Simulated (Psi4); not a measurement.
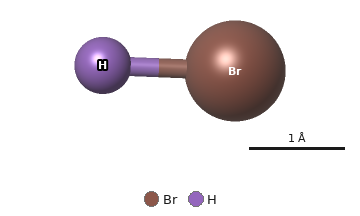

Fig. 1: The structure (ball-and-stick view, seen at a tilt).

# Property calculation of HBr

The run: property calculation of HBr, SMILES Br. Method and program: FCI/LANL2DZ, RHF, core potentials LANL2DZ (Psi4 1.11).

The geometry comes from this level: GFN2-xTB.

Input (brh.dat)
```
memory 1600 mb

molecule {
  0 1
  Br    -0.594900     0.214950    -0.300840
  H      0.594900    -0.214950     0.300840
}

set {
  basis           LANL2DZ
  scf_type        df
  num_frozen_docc 0
  opdm            true
  d_convergence   1e-07
  maxiter         100
}

result, w = energy("fci", return_wfn=True)
oeprop(w, "MULTIPOLE(3)", "LOWDIN_CHARGES", "DIPOLE")
```

Hardware: 1 thread of Intel Xeon (Granite Rapids), 12 GiB of memory available, shared host.

Launch command:
```bash
psi4 -i brh.dat -o brh.out -n 1
```

Log
```
Psi4 1.11 release

   => Loading Basis Set <=

    Name: LANL2DZ
    Role: ORBITAL
    Keyword: BASIS

    !!!  WARNING: ECP capability is in beta. Please check occupations closely.  !!!

         ---------------------------------------------------------
                                   SCF
                              RHF Reference
                        1 Threads,   1525 MiB Core
         ---------------------------------------------------------

  ==> Geometry <==

    Molecular point group: c2v
    Full point group: C_inf_v

    Geometry (in Angstrom), charge = 0, multiplicity = 1:

       Center              X                  Y                   Z               Mass
    ------------   -----------------  -----------------  -----------------  -----------------
         BR           0.000000000000     0.000000000000    -0.017664292169    78.918337600000
         H           -0.000000000000     0.000000000000     1.383212887458     1.007825032230

  Running in c2v symmetry.

  Rotational constants: A = ************  B =      8.63222  C =      8.63222 [cm^-1]
  Rotational constants: A = ************  B = 258787.30682  C = 258787.30682 [MHz]
  Nuclear repulsion =    2.644229293303224

  Charge       = 0
  Multiplicity = 1
  Electrons    = 8
  Nalpha       = 4
  Nbeta        = 4

  ==> Algorithm <==

  SCF Algorithm Type is DF.
  DIIS enabled.
  MOM disabled.
  Fractional occupation disabled.
  Guess Type is SAD.
  Energy threshold   = 1.00e-08
  Density threshold  = 1.00e-07
  Integral threshold = 1.00e-12

  ==> Primary Basis <==

  Basis Set: LANL2DZ
    Blend: LANL2DZ
    Number of shells: 6
    Number of basis functions: 10
    Number of Cartesian functions: 10
    Spherical Harmonics?: false
    Max angular momentum: 1

  Core potential: LANL2DZ
    Number of shells: 4
    Number of ECP primitives: 18
    Number of ECP core electrons: 28
    Max angular momentum: 3

   => Loading Basis Set <=

    Name: (LANL2DZ AUX)
    Role: JKFIT
    Keyword: DF_BASIS_SCF

  ==> Integral Setup <==

  DFHelper Memory: AOs need 0.001 GiB; user supplied 1.118 GiB.
  SCF_SUBTYPE=INCORE selected. In-core MEM_DF algorithm will be used.
  Using in-core AOs.

  ==> MemDFJK: Density-Fitted J/K Matrices <==

    J tasked:                   Yes
    K tasked:                   Yes
    wK tasked:                   No
    Memory [MiB]:              1144
    Algorithm:                 Core
    Schwarz Cutoff:           1E-12
    Mask sparsity (%):       0.0000
    Fitting Condition:        1E-10

   => Auxiliary Basis Set <=

  Basis Set: (LANL2DZ AUX)
    Blend: DEF2-UNIVERSAL-JKFIT
    Number of shells: 66
    Number of basis functions: 391
    Number of Cartesian functions: 391
    Spherical Harmonics?: false
    Max angular momentum: 5

  Minimum eigenvalue in the overlap matrix is 1.0480040803E-01.
  Reciprocal condition number of the overlap matrix is 3.7737262948E-02.
    Using symmetric orthogonalization.

  ==> Pre-Iterations <==

  SCF Guess: Superposition of Atomic Densities via on-the-fly atomic UHF (no occupation information).

   -------------------------
    Irrep   Nso     Nmo
   -------------------------
     A1         6       6
     A2         0       0
     B1         2       2
     B2         2       2
   -------------------------
    Total      10      10
   -------------------------

  ==> Iterations <==

                           Total Energy        Delta E     RMS |[F,P]|

   @DF-RHF iter SAD:   -12.16639020958840   -1.21664e+01   0.00000e+00
   @DF-RHF iter   1:   -13.47855375302186   -1.31216e+00   2.24380e-02 ADIIS/DIIS
   @DF-RHF iter   2:   -13.49669349052590   -1.81397e-02   2.98522e-03 ADIIS/DIIS
   @DF-RHF iter   3:   -13.49701391216131   -3.20422e-04   4.20081e-04 ADIIS/DIIS
   @DF-RHF iter   4:   -13.49702314506841   -9.23291e-06   7.73285e-05 DIIS
   @DF-RHF iter   5:   -13.49702345912703   -3.14059e-07   5.36062e-06 DIIS
   @DF-RHF iter   6:   -13.49702346065760   -1.53057e-09   4.29395e-07 DIIS
   @DF-RHF iter   7:   -13.49702346066645   -8.85159e-12   3.78947e-08 DIIS
  Energy and wave function converged.

  ==> Post-Iterations <==

    Orbital Energies [Eh]
    ---------------------

    Doubly Occupied:

       1A1    -1.030429     2A1    -0.575735     1B2    -0.430703
       1B1    -0.430703

    Virtual:

       3A1     0.150328     4A1     0.648842     2B2     0.675259
       2B1     0.675259     5A1     1.022127     6A1    18.017150

    Final Occupation by Irrep:
             A1    A2    B1    B2
    DOCC [     2,    0,    1,    1 ]
    NA   [     2,    0,    1,    1 ]
    NB   [     2,    0,    1,    1 ]

  @DF-RHF Final Energy:   -13.49702346066645

   => Energetics <=

    Nuclear Repulsion Energy =              2.6442292933032236
    One-Electron Energy =                 -27.3473626271658112
    Two-Electron Energy =                  11.2061098731961390
    Total Energy =                        -13.4970234606664494

Computation Completed

Properties will be evaluated at   0.000000,   0.000000,   0.000000 [a0]

Properties computed using the SCF density matrix

 Multipole Moments:

 ------------------------------------------------------------------------------------
     Multipole            Electronic (a.u.)      Nuclear  (a.u.)        Total (a.u.)
 ------------------------------------------------------------------------------------

 L = 1.  Multiply by 2.5417464519 to convert [e a0] to [Debye]
 Dipole X            :          0.0000000            0.0000000            0.0000000
 Dipole Y            :          0.0000000            0.0000000            0.0000000
 Dipole Z            :         -1.8160015            2.3802288            0.5642273
 Magnitude           :                                                    0.5642273

 ------------------------------------------------------------------------------------

	total time  =          1 seconds =       0.02 minutes
 MINTS: Wrapper to libmints.

   Calculation information:
      Number of threads:                 1
      Number of atoms:                   2
      Number of AO shells:               6
      Number of SO shells:               6
      Number of primitives:             10
      Number of atomic orbitals:        10
      Number of basis functions:        10

      Number of irreps:                  4
      Integral cutoff                 1.00e-12
      Number of functions per irrep: [   6    0    2    2 ]

 OEINTS: Overlap, kinetic, potential, dipole, and quadrupole integrals
         stored in file 35.

      Computing two-electron integrals...done
      Computed 464 non-zero two-electron integrals.
        Stored in file 33.

         ---------------------------------------------------------
                          Configuration Interaction
                            (a 'D E T C I' module)

         ---------------------------------------------------------

   ==> Parameters <==

    EX LEVEL       =        8      H0 BLOCKSIZE  =     1000
    VAL EX LEVEL   =        0      H0 GUESS SIZE =     1000
    H0COUPLINGSIZE =        0      H0 COUPLING   =       NO
    MAXITER        =       24      NUM PRINT     =       20
    NUM ROOTS      =        1      ICORE         =        1
    PRINT LVL      =        1      FCI           =      YES
    R CONV         = 1.00e-04      MIXED         =      YES
    E CONV         = 1.00e-06      MIXED4        =      YES
    R4S            =       NO      REPL OTF      =       NO
    DIAG METHOD    =      SEM      FOLLOW ROOT   =        0
    PRECONDITIONER = DAVIDSON      UPDATE        = DAVIDSON
    S              =   0.0000      Ms0           =      YES
    GUESS VECTOR   =  H0BLOCK      OPENTYPE      =     NONE
    COLLAPSE SIZE  =        1      HD AVG        = EVANGELISTI
    MAX NUM VECS   =       25      REF SYM       =     AUTO
    IOPEN        =       NO

    EX ALLOW       =  1  1  1  1  1  1  1  1
    STATE AVERAGE  =  0(1.00)

   ==> CI Orbital and Space information <==

   ------------------------------------------------------
               Space    Total    A1    A2    B1    B2
   ------------------------------------------------------
                 Nso       10     6     0     2     2
                 Nmo       10     6     0     2     2
               Ndocc        4     2     0     1     1
               Nsocc        0     0     0     0     0
   ------------------------------------------------------
                       CI Spaces
   ------------------------------------------------------
        Dropped DOCC        0     0     0     0     0
              Active       10     6     0     2     2
        Dropped UOCC        0     0     0     0     0
   ------------------------------------------------------

   ==> Setting up CI strings <==

    There are 210 alpha and 210 beta strings
    The CI space requires 11124 (1.11E+04) determinants and 4 blocks

   ==> Transforming CI integrals <==

	Presorting SO-basis two-electron integrals.
	Sorting File: SO Ints (nn|nn) nbuckets = 1
	Constructing frozen core operators
	Starting first half-transformation.
	Sorting half-transformed integrals.
	First half integral transformation complete.
	Starting second half-transformation.
	Two-electron integral transformation complete.

   ==> Starting CI iterations <==

    H0 Block Eigenvalue = -13.53725189

    Simultaneous Expansion Method (Block Davidson Method)
    Using 1 initial trial vectors

     Iter   Root       Total Energy       Delta E      C RMS

   @CI  0:     0    -13.537251887532   -1.6181E+01   6.6072E-02
   @CI  1:     0    -13.537703756658   -4.5187E-04   8.7630E-03
   @CI  2:     0    -13.537714237766   -1.0481E-05   2.9795E-03
   @CI  3:     0    -13.537715825740   -1.5880E-06   4.8018E-04
   @CI  4:     0    -13.537715885832   -6.0092E-08   1.2240E-04
   @CI  5:     0    -13.537715889658   -3.8254E-09   3.0588E-05 c

   ==> Energetics <==

    SCF energy =          -13.497023460666449
    Total CI energy =     -13.537715889657555

   ==> FCI root 0 information <==

    FCI Root 0 energy =   -13.537715889657555

   The 20 most important determinants:

    *   1    0.987102  (   46,   46)  1A1X 2A1X 1B1X 1B2X
    *   2   -0.093123  (   47,   47)  1A1X 1B1X 1B2X 3A1X
    *   3   -0.035818  (   61,   61)  1A1X 2A1X 1B2X 2B1X
    *   4   -0.035818  (   76,   76)  1A1X 2A1X 1B1X 2B2X
    *   5    0.035637  (   47,   52)  1A1X 1B1X 1B2X 3A1A 5A1B
    *   6    0.035637  (   52,   47)  1A1X 1B1X 1B2X 3A1B 5A1A
    *   7   -0.031117  (   52,   52)  1A1X 1B1X 1B2X 5A1X
    *   8    0.024003  (   61,   76)  1A1X 2A1X 1B1B 1B2A 2B1A 2B2B
    *   9    0.024003  (   76,   61)  1A1X 2A1X 1B1A 1B2B 2B1B 2B2A
    *  10   -0.020162  (   49,   49)  1A1X 1B1X 1B2X 4A1X
    *  11   -0.019235  (   48,   48)  2A1X 1B1X 1B2X 3A1X
    *  12   -0.018861  (   47,   48)  1A1A 2A1B 1B1X 1B2X 3A1X
    *  13   -0.018861  (   48,   47)  1A1B 2A1A 1B1X 1B2X 3A1X
    *  14    0.017792  (   49,   61)  1A1X 2A1B 1B1A 1B2X 4A1A 2B1B
    *  15    0.017792  (   61,   49)  1A1X 2A1A 1B1B 1B2X 4A1B 2B1A
    *  16   -0.017792  (   49,   76)  1A1X 2A1B 1B1X 1B2A 4A1A 2B2B
    *  17   -0.017792  (   76,   49)  1A1X 2A1A 1B1X 1B2B 4A1B 2B2A
    *  18   -0.016790  (   46,   91)  1A1X 2A1X 1B1A 1B2A 2B1B 2B2B
    *  19   -0.016790  (   91,   46)  1A1X 2A1X 1B1B 1B2B 2B1A 2B2A
    *  20   -0.015908  (  158,  158)  1A1X 2A1X 1B2X 3A1X

		 "A good bug is a dead bug"

			 - Starship Troopers

		 "I didn't write FORTRAN.  That's the problem."

Properties will be evaluated at   0.000000,   0.000000,   0.000000 [a0]
OEProp: No title given, name of density matrix used for the following properties is 'T'

 Multipole Moments:

 ------------------------------------------------------------------------------------
     Multipole            Electronic (a.u.)      Nuclear  (a.u.)        Total (a.u.)
 ------------------------------------------------------------------------------------

 L = 1.  Multiply by 2.5417464519 to convert [e a0] to [Debye]
 Dipole X            :          0.0000000            0.0000000            0.0000000
 Dipole Y            :          0.0000000            0.0000000            0.0000000
 Dipole Z            :         -1.8646104            2.3802288            0.5156184
 Magnitude           :                                                    0.5156184

 L = 2.  Multiply by 1.3450342976 to convert [e a0^2] to [Debye ang]
 Quadrupole XX       :        -12.4935502            0.0000000          -12.4935502
 Quadrupole XY       :          0.0000000            0.0000000            0.0000000
 Quadrupole XZ       :          0.0000000            0.0000000            0.0000000
 Quadrupole YY       :        -12.4935502            0.0000000          -12.4935502
 Quadrupole YZ       :          0.0000000            0.0000000            0.0000000
 Quadrupole ZZ       :        -16.5720590            6.8402393           -9.7318197
 Traceless XX        :          1.3595029           -2.2800798           -0.9205768
 Traceless YY        :          1.3595029           -2.2800798           -0.9205768
 Traceless ZZ        :         -2.7190059            4.5601595            1.8411537

 L = 3.  Multiply by 0.7117614979 to convert [e a0^3] to [Debye ang^2]
 Octupole XXX        :          0.0000000            0.0000000            0.0000000
 Octupole XXY        :          0.0000000            0.0000000            0.0000000
 Octupole XXZ        :         -0.8967169            0.0000000           -0.8967169
 Octupole XYY        :          0.0000000            0.0000000            0.0000000
 Octupole XYZ        :          0.0000000            0.0000000            0.0000000
 Octupole XZZ        :          0.0000000            0.0000000            0.0000000
 Octupole YYY        :          0.0000000            0.0000000            0.0000000
 Octupole YYZ        :         -0.8967169            0.0000000           -0.8967169
 Octupole YZZ        :          0.0000000            0.0000000            0.0000000
 Octupole ZZZ        :        -19.1340759           17.8590088           -1.2750672

 ------------------------------------------------------------------------------------

 Multipole Moments:

 ------------------------------------------------------------------------------------
     Multipole            Electronic (a.u.)      Nuclear  (a.u.)        Total (a.u.)
 ------------------------------------------------------------------------------------

 L = 1.  Multiply by 2.5417464519 to convert [e a0] to [Debye]
 Dipole X            :          0.0000000            0.0000000            0.0000000
 Dipole Y            :          0.0000000            0.0000000            0.0000000
 Dipole Z            :         -1.8646104            2.3802288            0.5156184
 Magnitude           :                                                    0.5156184

 ------------------------------------------------------------------------------------
  Lowdin Charges: (a.u.)
   Center  Symbol    Alpha    Beta     Spin     Total
       1    BR     3.52829  3.52829  0.00000 -0.05658
       2     H     0.47171  0.47171  0.00000  0.05658

  Total alpha =  4.00000, Total beta =  4.00000, Total charge =  0.00000

    Psi4 run time: 0:00:00.97
```

Summary

- outcome: converged
- total energy: −13.537716 hartree
- SCF energy: −13.497023 hartree
- correlation energy: −0.040692 hartree
- basis functions: 10
- wall time: 1.7 s
- peak memory: 0.21 GiB

Remarks

Settings chosen away from the usual ones: d_convergence set to 1e-07.
